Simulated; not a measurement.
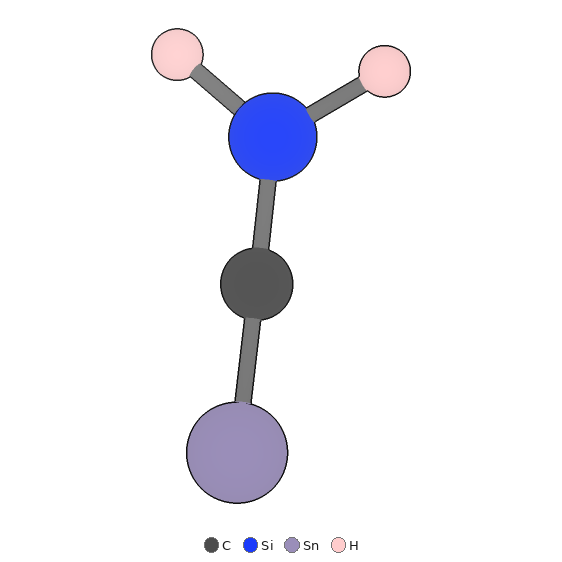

The picture comes from a calculation with the program.

The picture shows a molecular structure as a ball-and-stick model. Every bond is drawn as one stick, whatever its order.

> Count the atoms of each element.

CH₂SiSn, 5 atoms: 1 carbon, 2 hydrogen, 1 silicon and 1 tin.

> How many bonds of each kind are drawn?

2 Si–H, 1 C–Si, 1 C–Sn. Sticks follow a distance rule.

Timing: the PBE0-D4/def2-TZVP run behind this (5 atoms in its input) took 12 s of wall time on 2 threads of Arm Neoverse V2. The host was shared with other jobs. The program was a development build.
